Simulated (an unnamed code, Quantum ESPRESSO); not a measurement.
# Ir(100), 7 layers: vacuum level and surface dipole, part 2 of 6

How much energy does it take to lift an electron out of Ir(100), 7 layers, and how far do the settings matter?

Quantum ESPRESSO 7.5; plane-wave DFT, PBE, GBRV ultrasoft pseudopotentials; geometry and cross-check by the unnamed code with PAW datasets.

So far. Step 2 (Relaxation with the unnamed code): The relaxation lowers the energy by 8 meV an atom. Held were the atoms numbered 3, 4 and 5; the forces quoted are those on the free ones.

### 3. Self-consistent run

One self-consistent run gives the Fermi level and the density from which pp.x builds the potential.

Level of this step: plane-wave DFT, PBE, GBRV ultrasoft pseudopotentials (Quantum ESPRESSO 7.5).

scf.in reads:

```
&control
  prefix = 'scf'
  outdir = './out'
  pseudo_dir = './pseudo'
  calculation = 'scf'
  tprnfor = .true.
/
&system
  ibrav = 0
  nat = 7
  ntyp = 1
  ecutwfc = 40
  ecutrho = 200
  occupations = 'smearing'
  smearing = 'mv'
  degauss = 0.02
/
&electrons
  conv_thr = 1e-07
  mixing_beta = 0.4
  electron_maxstep = 120
  mixing_mode = 'local-TF'
/
ATOMIC_SPECIES
  Ir  192.2170  ir_pbe_v1.2.uspp.F.UPF
CELL_PARAMETERS angstrom
  2.71529003980000 0.00000000000000 0.00000000000000
  0.00000000000000 2.71529003980000 0.00000000000000
  0.00000000000000 0.00000000000000 27.52000000000000
ATOMIC_POSITIONS crystal
  Ir  0.000000000000 0.000000000000 0.291339789773
  Ir  0.500000000000 0.500000000000 0.358702057317
  Ir  0.000000000000 0.000000000000 0.430232558100
  Ir  0.500000000000 0.500000000000 0.500000000000
  Ir  0.000000000000 0.000000000000 0.569767441900
  Ir  0.500000000000 0.500000000000 0.641297946423
  Ir  0.000000000000 0.000000000000 0.708660218422
K_POINTS automatic
  10 10 1 0 0 0
```

On the command line:

```sh
$ OMP_NUM_THREADS=1 mpirun -n 4 pw.x -nk 4 -in scf.in > scf.out
```

The program printed:

```text
Program PWSCF v.7.5 starts
[citation notice left out]

     Parallel version (MPI & OpenMP), running on       4 processor cores
     Number of MPI processes:                 4
     Threads/MPI process:                     1

     MPI processes distributed on     1 nodes
[...]
Current dimensions of program PWSCF are:
     Max number of different atomic species (ntypx) = 10
     Max number of k-points (npk) =  40000
     Max angular momentum in pseudopotentials (lmaxx) =  4
     Message from routine setup:
     using ibrav=0 with symmetry is DISCOURAGED, use correct ibrav instead

     K-points division:     npool     =       4
     Subspace diagonalization in iterative solution of the eigenvalue problem:
     a serial algorithm will be used

     G-vector sticks info
     --------------------
     sticks:   dense  smooth     PW     G-vecs:    dense   smooth      PW
     Sum         421     341    109                65599    46933    8587

     Using Slab Decomposition

     bravais-lattice index     =            0
     lattice parameter (alat)  =       5.1312  a.u.
     unit-cell volume          =    1369.2334 (a.u.)^3
     number of atoms/cell      =            7
     number of atomic types    =            1
     number of electrons       =       105.00
     number of Kohn-Sham states=           64
     kinetic-energy cutoff     =      40.0000  Ry
     charge density cutoff     =     200.0000  Ry
     scf convergence threshold =      1.0E-07
     mixing beta               =       0.4000
     number of iterations used =            8  local-TF  mixing
     Exchange-correlation= SLA  PW   PBE  PBE
                           (   1   4   3   4   0   0   0)

     celldm(1)=   5.131155  celldm(2)=   0.000000  celldm(3)=   0.000000
     celldm(4)=   0.000000  celldm(5)=   0.000000  celldm(6)=   0.000000

     crystal axes: (cart. coord. in units of alat)
               a(1) = (   1.000000   0.000000   0.000000 )
               a(2) = (   0.000000   1.000000   0.000000 )
               a(3) = (   0.000000   0.000000  10.135197 )

     reciprocal axes: (cart. coord. in units 2 pi/alat)
               b(1) = (  1.000000  0.000000  0.000000 )
               b(2) = (  0.000000  1.000000  0.000000 )
               b(3) = (  0.000000  0.000000  0.098666 )

     PseudoPot. # 1 for Ir read from file:
     ./pseudo/ir_pbe_v1.2.uspp.F.UPF
     Pseudo is Ultrasoft + core correction, Zval = 15.0
     Generated by new atomic code, or converted to UPF format
     Using radial grid of  983 points,  7 beta functions with:
                l(1) =   0
                l(2) =   0
                l(3) =   1
                l(4) =   1
                l(5) =   1
                l(6) =   2
                l(7) =   2
     Q(r) pseudized with  8 coefficients,  rinner =    1.400   1.400   1.400
                                                       1.400   1.400

     atomic species   valence    mass     pseudopotential
     Ir               15.00   192.21700     Ir( 1.00)

     16 Sym. Ops., with inversion, found

   Cartesian axes

     site n.     atom                  positions (alat units)
         1        Ir     tau(   1) = (   0.0000000   0.0000000   2.9527862  )
         2        Ir     tau(   2) = (   0.5000000   0.5000000   3.6355161  )
         3        Ir     tau(   3) = (   0.0000000   0.0000000   4.3604918  )
         4        Ir     tau(   4) = (   0.5000000   0.5000000   5.0675986  )
         5        Ir     tau(   5) = (   0.0000000   0.0000000   5.7747054  )
         6        Ir     tau(   6) = (   0.5000000   0.5000000   6.4996811  )
         7        Ir     tau(   7) = (   0.0000000   0.0000000   7.1824111  )

     number of k points=    21  Marzari-Vanderbilt smearing, width (Ry)=  0.0200
                       cart. coord. in units 2pi/alat
        k(    1) = (   0.0000000   0.0000000   0.0000000), wk =   0.0200000
        k(    2) = (   0.0000000   0.1000000   0.0000000), wk =   0.0800000
        k(    3) = (   0.0000000   0.2000000   0.0000000), wk =   0.0800000
        k(    4) = (   0.0000000   0.3000000   0.0000000), wk =   0.0800000
        k(    5) = (   0.0000000   0.4000000   0.0000000), wk =   0.0800000
        k(    6) = (   0.0000000  -0.5000000   0.0000000), wk =   0.0400000
        k(    7) = (   0.1000000   0.1000000   0.0000000), wk =   0.0800000
        k(    8) = (   0.1000000   0.2000000   0.0000000), wk =   0.1600000
        k(    9) = (   0.1000000   0.3000000   0.0000000), wk =   0.1600000
        k(   10) = (   0.1000000   0.4000000   0.0000000), wk =   0.1600000
[...]
k(   21) = (  -0.5000000  -0.5000000   0.0000000), wk =   0.0200000

     Dense  grid:    65599 G-vectors     FFT dimensions: (  24,  24, 240)

     Smooth grid:    46933 G-vectors     FFT dimensions: (  24,  24, 216)

     Initial potential from superposition of free atoms

     starting charge     101.4998, renormalised to     105.0000

     negative rho (up, down):  2.535E+00 0.000E+00
     Starting wfcs are   84 randomized atomic wfcs

     Self-consistent Calculation

     iteration #  1     ecut=    40.00 Ry     beta= 0.40
     Davidson diagonalization with overlap
     ethr =  1.00E-02,  avg # of iterations =  4.7

     negative rho (up, down):  2.283E+00 0.000E+00

     total energy              =   -1272.63745832 Ry
     estimated scf accuracy    <      16.68004676 Ry

     iteration #  2     ecut=    40.00 Ry     beta= 0.40
[...]
negative rho (up, down):  2.120E+00 0.000E+00

[...]
total energy              =   -1272.15957792 Ry
     estimated scf accuracy    <       2.77841596 Ry

     iteration #  3     ecut=    40.00 Ry     beta= 0.40
[...]
negative rho (up, down):  2.088E+00 0.000E+00

[...]
total energy              =   -1272.21075971 Ry
     estimated scf accuracy    <       0.30608887 Ry

     iteration #  4     ecut=    40.00 Ry     beta= 0.40
[...]
negative rho (up, down):  2.112E+00 0.000E+00

[...]
total energy              =   -1272.26203791 Ry
     estimated scf accuracy    <       0.01480016 Ry

     iteration #  5     ecut=    40.00 Ry     beta= 0.40
[...]
iteration #  7     ecut=    40.00 Ry     beta= 0.40
[...]
negative rho (up, down):  2.177E+00 0.000E+00

[...]
total energy              =   -1272.26176862 Ry
     estimated scf accuracy    <       0.00076549 Ry

     iteration #  8     ecut=    40.00 Ry     beta= 0.40
[...]
negative rho (up, down):  2.176E+00 0.000E+00

[...]
total energy              =   -1272.26169254 Ry
     estimated scf accuracy    <       0.00063987 Ry

     iteration #  9     ecut=    40.00 Ry     beta= 0.40
[...]
negative rho (up, down):  2.176E+00 0.000E+00

[...]
total energy              =   -1272.26168013 Ry
     estimated scf accuracy    <       0.00050380 Ry

     iteration # 10     ecut=    40.00 Ry     beta= 0.40
[...]
negative rho (up, down):  2.165E+00 0.000E+00

[...]
total energy              =   -1272.26115544 Ry
     estimated scf accuracy    <       0.00048544 Ry

     iteration # 11     ecut=    40.00 Ry     beta= 0.40
[...]
negative rho (up, down):  2.166E+00 0.000E+00

[...]
total energy              =   -1272.26119250 Ry
     estimated scf accuracy    <       0.00003001 Ry

     iteration # 12     ecut=    40.00 Ry     beta= 0.40
[...]
negative rho (up, down):  2.165E+00 0.000E+00

[...]
total energy              =   -1272.26116769 Ry
     estimated scf accuracy    <       0.00000892 Ry

     iteration # 13     ecut=    40.00 Ry     beta= 0.40
[...]
negative rho (up, down):  2.165E+00 0.000E+00

[...]
total energy              =   -1272.26116838 Ry
     estimated scf accuracy    <       0.00000072 Ry

     iteration # 14     ecut=    40.00 Ry     beta= 0.40
[...]
negative rho (up, down):  2.165E+00 0.000E+00

[...]
total energy              =   -1272.26116846 Ry
     estimated scf accuracy    <       0.00000022 Ry

     iteration # 15     ecut=    40.00 Ry     beta= 0.40
[...]
negative rho (up, down):  2.165E+00 0.000E+00

[...]
End of self-consistent calculation

          k = 0.0000 0.0000 0.0000 (  5913 PWs)   bands (ev):

   -40.7379 -40.6123 -40.4874 -40.3291 -40.3291 -40.2737 -40.2619 -40.2619
   -40.2320 -40.2320 -40.1218 -40.1218 -40.1152 -40.0727 -40.0727 -39.5387
   -39.5385 -39.5016 -39.5016 -39.5016 -39.5016  -1.4136  -0.6030   0.4584
     1.5592   1.5670   2.1333   2.2309   2.3546   2.5121   2.9755   3.7522
     4.5775   5.1752   5.3844   5.6244   5.6244   6.1211   6.1211   6.4776
     6.7967   6.7967   6.7993   7.2207   7.7380   7.8509   7.8509   8.0136
     8.2151   8.4783   8.5536   8.7706   9.0420   9.0420   9.2928   9.8002
    10.0181  10.0181  10.2155  10.2647  10.3381  10.5780  10.5780  11.0542

          k = 0.0000 0.1000 0.0000 (  5863 PWs)   bands (ev):

   -40.7223 -40.6118 -40.5021 -40.3610 -40.3389 -40.3203 -40.2946 -40.2552
   -40.2277 -40.2138 -40.1816 -40.1207 -40.1114 -40.0959 -40.0747 -39.5425
   -39.5425 -39.5315 -39.5314 -39.4994 -39.4994  -1.1270  -0.3420   0.6873
     1.7689   1.7803   2.3451   2.4300   2.5597   2.7216   3.1651   3.8835
     4.6439   5.1610   5.5373   5.6249   5.7119   5.9550   5.9888   6.1332
     6.1773   6.6936   7.1532   7.3546   7.5141   7.6154   7.8912   8.0315
     8.0705   8.2227   8.3269   8.6272   8.8069   9.0224   9.0512   9.3498
     9.6182  10.0109  10.0170  10.3026  10.3497  10.5947  11.7664  12.7677

          k = 0.0000 0.2000 0.0000 (  5812 PWs)   bands (ev):

   -40.6853 -40.6292 -40.5496 -40.4579 -40.4256 -40.3928 -40.2959 -40.2654
   -40.2438 -40.2369 -40.2163 -40.1620 -40.1184 -40.1121 -40.0812 -39.6354
   -39.6354 -39.5263 -39.5263 -39.4937 -39.4937  -0.3369   0.3292   1.1815
     2.0795   2.2076   2.7490   2.8022   3.0437   3.4551   3.9549   4.4993
     4.8937   4.9551   5.4886   5.5429   5.8462   5.8660   5.8897   5.9316
     6.1075   6.2805   6.4212   6.9069   7.1978   7.3836   7.4768   7.6979
     8.0845   8.0879   8.2556   8.2897   8.4050   8.6112   9.0832   9.3566
     9.7688   9.8333  10.1903  10.3812  10.4569  11.6083  13.3267  15.2520

          k = 0.0000 0.3000 0.0000 (  5812 PWs)   bands (ev):

   -40.6988 -40.6888 -40.5929 -40.5760 -40.5030 -40.5009 -40.3568 -40.2753
   -40.2620 -40.2122 -40.2016 -40.1792 -40.1538 -40.1175 -40.0937 -39.7460
   -39.7458 -39.5204 -39.5203 -39.4866 -39.4866   0.7393   1.0666   1.5048
     2.0796   2.5342   2.9724   3.0030   3.9279   4.2954   4.7428   4.7986
     5.3565   5.4100   5.6082   5.6673   5.6912   5.7569   5.9146   5.9179
     6.2865   6.3027   6.3249   6.3923   6.8185   6.8506   6.8509   7.1422
     7.7758   8.0672   8.7084   8.7709   8.8303   9.0014   9.2779   9.3313
     9.9190   9.9323  10.2797  10.2958  10.8087  12.7550  14.6371  15.2661

          k = 0.0000 0.4000 0.0000 (  5844 PWs)   bands (ev):

   -40.7810 -40.7488 -40.6728 -40.6555 -40.6030 -40.4841 -40.3795 -40.2914
   -40.2295 -40.2042 -40.1930 -40.1893 -40.1874 -40.1198 -40.1111 -39.8281
   -39.8280 -39.5173 -39.5173 -39.4809 -39.4809   1.4433   1.4442   1.8144
     1.9889   2.5114   3.0705   3.3648   4.4385   4.6273   4.7759   5.0517
     5.3458   5.4104   5.5904   5.6266   5.6292   5.6523   6.0552   6.0895
     6.1011   6.1160   6.6352   6.7149   6.7482   6.7520   7.3968   7.9486
     8.0005   8.1997   8.8891   9.2196   9.6387   9.6709   9.7323   9.9075
    10.1005  10.2043  10.2417  10.4308  11.4903  13.1352  13.6431  14.7147

          k = 0.0000-0.5000 0.0000 (  5850 PWs)   bands (ev):

   -40.8151 -40.7746 -40.7156 -40.6673 -40.6655 -40.4555 -40.3813 -40.2952
   -40.2329 -40.2154 -40.1976 -40.1790 -40.1790 -40.1224 -40.1221 -39.8577
   -39.8572 -39.5164 -39.5164 -39.4788 -39.4787   1.4514   1.4871   1.9867
     2.0800   2.5972   3.0296   3.5622   4.6284   4.8636   4.8922   5.0811
     5.1751   5.2204   5.4414   5.5011   5.5462   5.8255   5.8697   5.9380
     6.0369   6.1565   6.4323   6.7429   7.0537   7.2458   7.3212   8.2420
     8.5753   8.8074   9.1380   9.3039   9.6019   9.8631   9.8921  10.0216
    10.1616  10.7123  11.1919  11.7519  11.8817  12.1008  12.1445  14.3269

[...]
the Fermi energy is     9.2676 ev

!    total energy              =   -1272.26116848 Ry
     estimated scf accuracy    <       0.00000005 Ry
     smearing contrib. (-TS)   =       0.00051401 Ry
     internal energy E=F+TS    =   -1272.26168249 Ry

     The total energy is F=E-TS. E is the sum of the following terms:
     one-electron contribution =  -12070.62957578 Ry
     hartree contribution      =    6075.31290871 Ry
     xc contribution           =    -352.67977498 Ry
     ewald contribution        =    5075.73475956 Ry

     convergence has been achieved in  15 iterations

     negative rho (up, down):  2.165E+00 0.000E+00

     Forces acting on atoms (cartesian axes, Ry/au):

     atom    1 type  1   force =     0.00000000    0.00000000    0.00017788
     atom    2 type  1   force =     0.00000000    0.00000000   -0.00062586
     atom    3 type  1   force =     0.00000000    0.00000000   -0.01641644
     atom    4 type  1   force =     0.00000000    0.00000000    0.00000000
     atom    5 type  1   force =     0.00000000    0.00000000    0.01641644
     atom    6 type  1   force =     0.00000000    0.00000000    0.00062586
     atom    7 type  1   force =     0.00000000    0.00000000   -0.00017788

     Total force =     0.023235     Total SCF correction =     0.000214

[...]
=------------------------------------------------------------------------------=
   JOB DONE.
=------------------------------------------------------------------------------=
```

Numbers from this step:

- free energy: -17309.9950 eV
- Fermi energy: 9.268 eV

The run needed 15 iterations to bring the estimated error under 1e-07 Ry; the largest force on any atom, held or free, is 0.42 eV/Å.

### 4. Potential by pp.x

plot_num = 11 writes the bare and Hartree potential. It leaves out exchange and correlation, which fade slowly, so it flattens close to the surface.

pot.in reads:

```
&inputpp
  prefix = 'scf'
  outdir = './out'
  filplot = 'pot.dat'
  plot_num = 11
/
```

On the command line:

```sh
$ OMP_NUM_THREADS=1 mpirun -n 4 pp.x -in pot.in > pot.out
```

The program printed:

```text
[banner, memory and clock lines left out]
Program POST-PROC v.7.5 starts

          URL

     ./out/scf.save/

     IMPORTANT: XC functional enforced from input :
     Exchange-correlation= PBE
                           (   1   4   3   4   0   0   0)
     Any further DFT definition will be discarded
     Please, verify this is what you really want

     negative rho (up, down):  2.165E+00 0.000E+00

     Calling punch_plot, plot_num =  11
     Writing data to file  pot.dat
     Message from routine chdens:
     namelist plot not found or invalid, exiting
```

Read from the output:

- work function of the upper face: 5.589 eV
- slope of the potential above: 2.22e-4 eV/Å
- upper vacuum line continued to the top atoms, over the Fermi level: 5.588 eV
- work function of the lower face: 5.589 eV
- slope of the potential below: -1.55e-4 eV/Å
- lower vacuum line continued to the bottom atoms, over the Fermi level: 5.588 eV

The potential energy, planar mean oscillates, so the rows of the table below give means over windows of 1.95 Å about each position, cut where the curve ends. Its maxima inside the range that stand out by 2 % of the span (Å: eV): 8.9: -4.83, 10.9: -3.71, 12.8: -4.40, 14.7: -4.40, 16.6: -3.71, 18.6: -4.83. Its minima: 8.0: -22.5, 9.9: -23.0, 11.8: -23.0, 13.8: -23.1, 15.7: -23.0, 17.7: -23.0, 19.5: -22.5.

Electrostatic potential energy of an electron; zero at the Fermi level. Table of potential energy, planar mean by z; means over each step:

```csv
z (Å),"potential energy, planar mean (eV)"
0.97,5.59
2.92,5.59
4.87,5.55
6.82,-1.22
8.77,-14.8
10.72,-13.7
12.67,-14.3
14.62,-14.3
16.57,-13.7
18.52,-14.9
20.47,-4.27
22.42,5.52
24.38,5.59
26.32,5.59
```

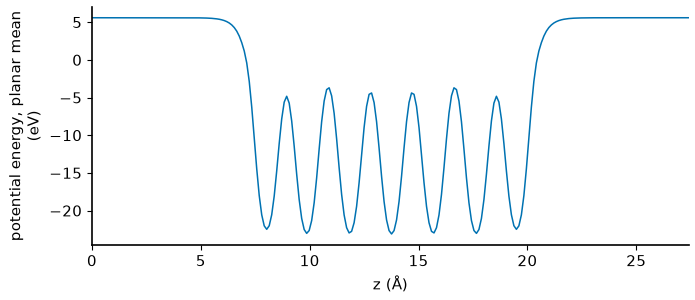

Potential energy, planar mean against z.

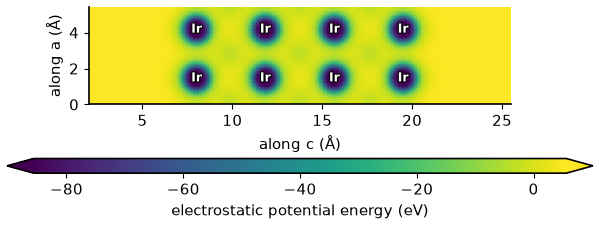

Electrostatic potential energy in the ca plane at fractional y = 0.000, with atoms of Ir within 0.2 Å of it. With pseudopotentials it is smooth inside the atoms' cores, unlike the true potential. The map starts off the cell's origin, so that atoms lie inside it. The far vacuum is left out of the map.

The vacuum is flat to 0.2 meV/Å, so its level is well defined. Inside the slab the curve depends on the local part of the pseudopotentials; only the vacuum level has a meaning of its own.

### 5. Planar and running averages

average.x takes the planar mean and smooths it over a window of one repeat.

avg.in reads:

```
1
pot.dat
1.0
573
3
3.6282741593
```

On the command line:

```sh
$ OMP_NUM_THREADS=1 average.x < avg.in > avg.out
```

The program printed:

```text
[banner, memory and clock lines left out]
Program AVERAGE v.7.5 starts

          URL

     Reading header from file  pot.dat
     Reading data from file  pot.dat
     Output written to file avg.dat

[...]
```

Read from the output:

* average.x's running mean inside the slab, on the run's own zero: -4.776 eV
* mean potential by an exact Fourier window inside the slab, on the run's own zero: -4.778 eV

The potential energy (planar mean) oscillates, so the rows of the table below give means over windows of 1.92 Å about each position, cut where the curve ends. Its maxima inside the range that stand out by 2 % of the span (Å: eV): 8.9: -4.83, 10.9: -3.75, 12.8: -4.32, 14.7: -4.32, 16.7: -3.64, 18.6: -4.83. Its minima: 8.1: -22.4, 9.9: -23.0, 11.9: -23.0, 13.8: -23.1, 15.7: -23.0, 17.6: -23.0, 19.5: -22.5.

Electrostatic potential energy of an electron; zero at the Fermi level; window 1.9200 Å. Potential energy against z; means over each step:

```csv
z (Å),planar mean (eV),running mean (eV)
0.96,5.59,5.59
2.88,5.59,5.59
4.80,5.56,5.51
6.72,0.215,-1.24
8.64,-14.5,-14.1
10.56,-13.6,-13.8
12.48,-14.2,-14.1
14.40,-14.2,-14.2
16.32,-13.6,-13.8
18.24,-14.7,-14.4
20.16,-8.54,-7.17
22.08,5.42,5.16
24.00,5.59,5.59
25.92,5.59,5.59
```

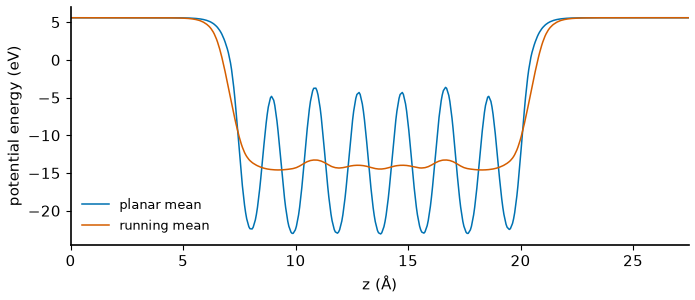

Potential energy, plotted against z.

Where the running mean is not flat inside, average.x's window, rounded to the grid, doesn't match the spacings there.

[end of part 2 of 6]

[Logs are printed without paths, hosts, clocks, repeated set-up lines and the standing remarks that a program may print on its own settings, such as how far it seeks lower states.]

[Hosts, paths, dates, database ids (printed as entryN), source tags and the programs' standing remarks are cut or masked in the printed files.]

[Maps of the electrostatic potential energy from the unnamed code leave out the sawtooth potential of an applied field or a dipole correction, so their vacuum need not be flat; planar profiles and work functions include it.]
